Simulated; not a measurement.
**Run report: Br, single-point calculation**

Br (I4₁/amd, 2 atoms in the cell), computed with DFT, PBE, norm-conserving pseudopotentials, the program's default files, scalar-relativistic, no spin polarisation.

It belongs to a series of runs on one base structure; here: volume scaled by 0.78, norm-conserving files.

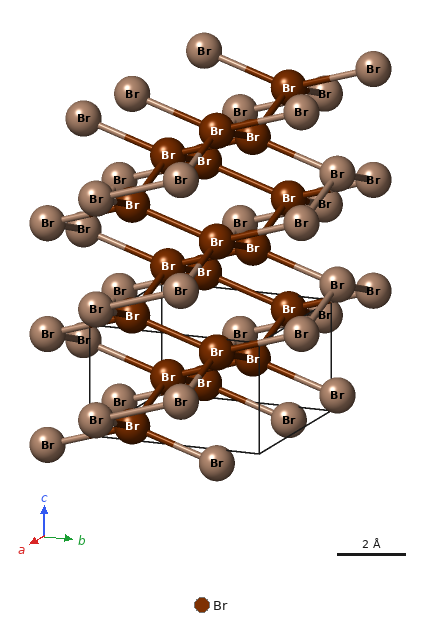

Figure 1. The input geometry (ball-and-stick view of the cell 2 times as large as that of the calculation, set on its symmetry axes, repeated 1 × 1 × 3, seen slightly off an axis; neighbours outside the cell are drawn fainter). An atom can appear more than once, as a periodic image. Near neighbours in the periodic cell (some may lie outside the picture): Br has 4 Br at 2.84 Å.

Input:
```yaml
crystal:
  lattice:
    - [-2.7070690538, 2.7070690538, 1.6867258027]
    - [2.7070690538, -2.7070690538, 1.6867258027]
    - [2.7070690538, 2.7070690538, -1.6867258027]
  atoms:
    - { symbol: Br, position: [-0.375, -0.125, -0.25] }
    - { symbol: Br, position: [0.375, 0.125, 0.25] }
kpoints:
  mp_grid: { grid: [13, 13, 13] }
scf:
  occupations: { method: fermi_dirac, width: 0.1 }
hamiltonian:
  xc: pbe
  pseudopotentials: { kind: nc }
output:
  forces: true
  stress: true
  eigenvalues: true
```

Run on 1 thread of Intel Xeon (Granite Rapids), 32 GiB of memory available, shared host.

Run as:
```bash
dft run input.yaml --threads 1 --pin off --max-ram 2048MiB --backend cpu --events-out ev --progress --plain --runs-dir out
```

What the program printed:
```
Engine: dft, x86_64-unknown-linux-gnu
Pseudopotentials: kind: nc
Pseudopotential: Br, nc, valence charge 7, recommended cutoff 625.861884 eV (normal), Br.nc.paw
Functional definition: PBE
  parameter kappa = 0.804
  parameter beta = 0.06672455060314922
  exchange = pbe_x(kappa = kappa, mu = beta*pi^2/3)
  correlation = pbe_c(beta = beta)
Crystal: 2 atoms, lattice volume = 49.443 Å³
Basis set: ecut = 625.861884 eV, 1751 PW (Γ), exchange–correlation on 72×72×72 points (8 copies of the dense FFT grid, shifted against one another)
Bands: 11, of which v1, the nominal top of the filled ones, is band 7 counted from 1 (6 counted from 0)
Symmetry: 16 space group operations
Space group: I41/amd (ITA 141), of the structure as read, at distance tolerance 3.7e-5 Å
k-points: 196 of 2197
Non-local potential: Br, projectors of the file, l = 0: 2, l = 1: 2, l = 2: 2
Initial density: superposition of atomic densities (chi_scale 0.1, normalization cell)
Initial wavefunctions: pseudopotential atomic-orbital guess
Functional: x = pbe(κ = 0.804, μ = 0.2195149727645171), c = pbe(β = 0.06672455060314922)
SCF iter   1: F=—  HF=-1064.641568 eV  |F-HF|=—  |Δ(HF+E_count)|=         —  Δρ=1.88e-2  dr2=1.26e-1  ethr=3.10e-3  ⟨swp⟩=8.3  Hψ=16035  notcnv=0
preconditioner: auto → Kerker (q_TF=auto, 2.211 Å⁻¹)  [metal: Δε(μ)=0.003 eV  Ē_g=12.745 eV  σ=0.100 eV  W_gap=0.01  n_scr=12 (ndim 8)  ℏωp=19.8 eV  f_vac=0.000  D(μ)=2.70/eV (n_scr^D=16)]
SCF iter   2: F=—  HF=-1064.608567 eV  |F-HF|=—  |Δ(HF+E_count)|=   3.30e-2  Δρ=9.71e-3  dr2=3.82e-2  ethr=8.97e-4  ⟨swp⟩=1.0  Hψ=3731  notcnv=0
SCF iter   3: F=—  HF=-1064.596216 eV  |F-HF|=—  |Δ(HF+E_count)|=   1.24e-2  Δρ=1.32e-3  dr2=7.01e-4  ethr=2.73e-4  ⟨swp⟩=2.2  Hψ=3565  notcnv=0
SCF iter   4: F=—  HF=-1064.596651 eV  |F-HF|=—  |Δ(HF+E_count)|=   4.34e-4  Δρ=3.50e-4  dr2=6.29e-5  ethr=5.01e-6  ⟨swp⟩=2.4  Hψ=3408  notcnv=0
SCF iter   5: F=—  HF=-1064.596658 eV  |F-HF|=—  |Δ(HF+E_count)|=   7.23e-6  Δρ=6.35e-5  dr2=1.21e-6  ethr=4.49e-7  ⟨swp⟩=2.3  Hψ=3698  notcnv=0
SCF iter   6: F=-1064.596660 eV  HF=-1064.596660 eV  |F-HF|=1.11e-8  |Δ(HF+E_count)|=   2.66e-6  Δρ=1.17e-5  dr2=4.15e-8  ethr=7.14e-10  ⟨swp⟩=8.4  Hψ=13514  notcnv=0
SCF 1 converged in 6 iterations: F = -1064.596660 eV  dr2 = 4.15e-8
```

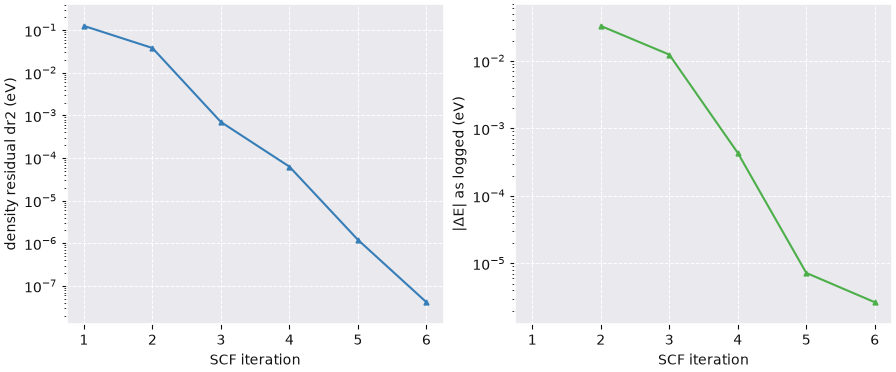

Figure 2. Convergence of the self-consistent field: density residual dr2 and size of the energy change against the SCF iteration. The residual falls at every step.

```
SCF converged after 6 iterations
Free energy (F): -1064.596660 eV
Harris-Foulkes:  -1064.596660 eV  (|F-HF|=1.11e-8)
Internal energy: -1064.506954 eV  (E = F + TS)
E sigma→0 (E₀):  -1064.551807 eV
Entropy (-TS):   -0.089706 eV (-44.853 meV/atom)
Fermi energy:    5.567860 eV
--- Per-component energies (eV) ---
  E_band       = -10.427193
  E_kinetic    = 234.933189
  E_local      = -356.992246  (includes V_loc(G=0)·N_el)
  E_nonlocal   = 169.881464
  E_hartree    = 71.680107
  E_xc         = -494.004132
  E_vxc        = -201.608788  (∫ρ·V_xc dr)
  E_ewald      = -690.005337
  E_smearing   = -0.089706  (= −TS)
  E_closure    = -0.000000  (closes the sum)
  Σ components = -1064.596660   (vs F -1064.596660, Δ=0.00e0)
--- Forces (eV/Å), atoms counted from 1 ---
  atom   1  Br     0.00000000     0.00000000     0.00000000
  atom   2  Br     0.00000000     0.00000000     0.00000000
  max |Σ_I F_I| component: 1.39e-17 eV/Å
--- Stress (GPa, compression-positive) ---
        9.032530       0.000000      -0.000000
        0.000000       9.032530       0.000000
        0.000000       0.000000       9.027625
  P = ⅓ Tr σ = 9.0309 GPa (90.309 kbar)
--- Band table (eV; the first three rows and the last of 196) ---
  k-point 0: bands = ["-11.1370", "-7.7216", "0.9905", "0.9905", "4.7664", "4.8593", "5.9856", "5.9856", "10.5135", "12.4935", "14.9389"]
  k-point 1: bands = ["-11.0987", "-7.7891", "1.0311", "1.0340", "4.6676", "4.8627", "5.8359", "5.9810", "10.6725", "12.6510", "14.7602"]
  k-point 2: bands = ["-10.9848", "-7.9826", "1.1518", "1.1647", "4.4066", "4.8749", "5.4363", "5.9423", "11.1353", "13.0348", "14.4033"]
  k-point 195: bands = ["-9.4465", "-9.3930", "-0.6686", "-0.6097", "4.4884", "4.5039", "7.0419", "7.1359", "14.0798", "14.1724", "17.6096"]
```

Summary:

- outcome: converged
- space group (tolerance 0.01 Å): I4₁/amd (141)
- electrons treated: 14
- free energy: −1064.5967 eV
- Fermi energy: 5.568 eV
- pressure: 9.03 GPa
- largest force (length of the vector): under 0.001 eV/Å
- wall time: 4.4 s
- peak memory: 0.41 GiB

The cell is under a pressure of 9.0 GPa at this level, so it is not at its equilibrium volume.
